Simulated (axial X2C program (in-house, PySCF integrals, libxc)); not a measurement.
# Run report: RuO⁻, relativistic diatomic calculation

- system: RuO⁻, single determinant with M_S = 5/2 and |Λ| = 2 (not the lowest found).
- method: PBE0, spin-free X2C-1e, Ru dyall-acv3z, O dyall-av3z (cores contracted) (axial X2C program (in-house, PySCF integrals, libxc))

**Input**
```
{"zs": [44, 8], "q": -1, "bas": ["dyall-acv3z", "dyall-av3z"], "levels": ["PBE0", "HF", "PBEsol"], "cc": true, "r0": 1.71, "thr": -2.0, "nmax": 90, "npts": 10, "nst": 2, "ntry": 6}
```

The line is the task of a batch: nuclear charges, charge, bases, the levels to run, a first guess of the distance and further settings. This report covers PBE0 without spin-orbit coupling. The log is that of the reference distance 1.715 Å.

The run was one of a batch that the task file lists, launched with:
```bash
python <driver script> task.json out
```

**Output**
```
spin-free X2C-1e  PBE0
basis functions 213  fitting functions 1016  grid points 5077
iter        total energy     max residual
   1      -4604.921480967     3.61e+00
   2      -4605.326412167     6.49e-03
   3      -4605.323284640     1.60e-02
   4      -4605.327306161     2.68e-03
   5      -4605.327356327     1.94e-03
   6      -4605.327416359     1.47e-04
   7      -4605.327416732     3.97e-05
   8      -4605.327416789     3.38e-06
   9      -4605.327416792     2.33e-06
  10      -4605.327416792     6.26e-07
converged
one-electron -6575.70112913  Coulomb 2004.89028897  exact exchange -35.17987552  xc functional -107.94916656  nuclear repulsion 108.61246545
```

**The points of the curve**

| R (Å) | E (hartree) | dipole (D; origin at the first atom, positive when the second is positive) | highest filled (eV) | lowest empty (eV) |
| --- | --- | --- | --- | --- |
| 1.492 | −4605.257718 | 10.27 | 0.75 | 0.68 |
| 1.561 | −4605.293156 | 7.79 | 0.79 | 1.28 |
| 1.612 | −4605.310323 | 5.67 | 0.81 | 1.57 |
| 1.664 | −4605.321335 | 3.70 | 0.80 | 1.68 |
| 1.715 | −4605.327417 | 2.05 | 0.75 | 1.73 |
| 1.775 | −4605.329647 | 0.53 | 0.67 | 1.77 |
| 1.835 | −4605.327854 | −0.67 | 0.57 | 1.80 |
| 1.912 | −4605.321316 | −1.87 | 0.43 | 1.83 |
| 2.006 | −4605.309144 | −3.01 | 0.26 | 1.86 |

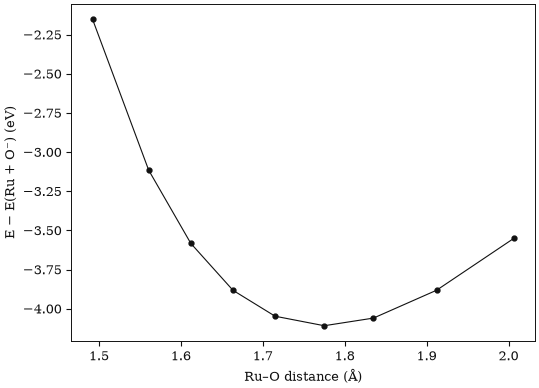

**Figure 1.** Energy at 9 bond lengths, for one set of occupations held fixed; the line joins the points. A polynomial of degree 6 through 8 points gives rₑ = 1.775 Å, ωₑ = 770.2 cm⁻¹, ωₑxₑ = 3.4 cm⁻¹ and Bₑ = 0.3868 cm⁻¹. The minimum lies 4.11 eV below Ru + O⁻, each computed as one determinant at the same level.

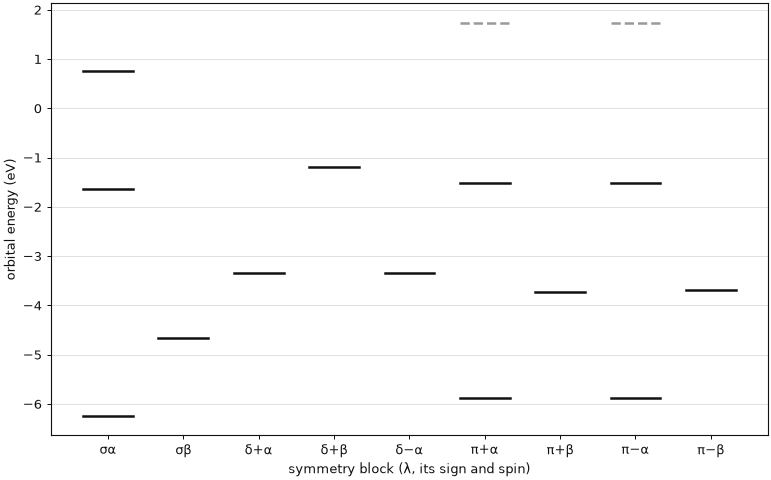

**Figure 2.** Orbital energies near the frontier at 1.72 Å, filled (solid) and empty (dashed); a label such as π−α means λ = −1 and α spin. The highest filled orbital (σα; 35 % Ru p, 31 % Ru s) lies at 0.75 eV, the lowest empty one (π−α; 100 % Ru p) at 1.73 eV. A filled level above zero is held only by the finite basis .

**Key numbers**

```
                    quantity                                                                  value
                     outcome                              converged; a filled level lies above zero
              bond length rₑ                                                                1.775 Å
                          ωₑ                                                             770.2 cm⁻¹
       energy at the minimum                                                    −4605.32965 hartree
   depth below the fragments                                                                4.11 eV
largest ⟨S²⟩ along the curve                                                                   8.77
                    hardware  1 thread of Arm Neoverse V2, 112 GiB of memory available, shared host
                   wall time                                                                  6.6 s
                 peak memory                                                               0.99 GiB
```

**Notes**

The highest filled level (PBE0, up to 0.81 eV) lies above zero. That is common for anions, where the functional's self-interaction leaves the outer electrons unbound; only the finite basis holds them, so such levels depend on it. Caveats: 9 of the 10 points asked for were kept; at some distances an empty level lies below a filled one, since the occupations are held fixed.
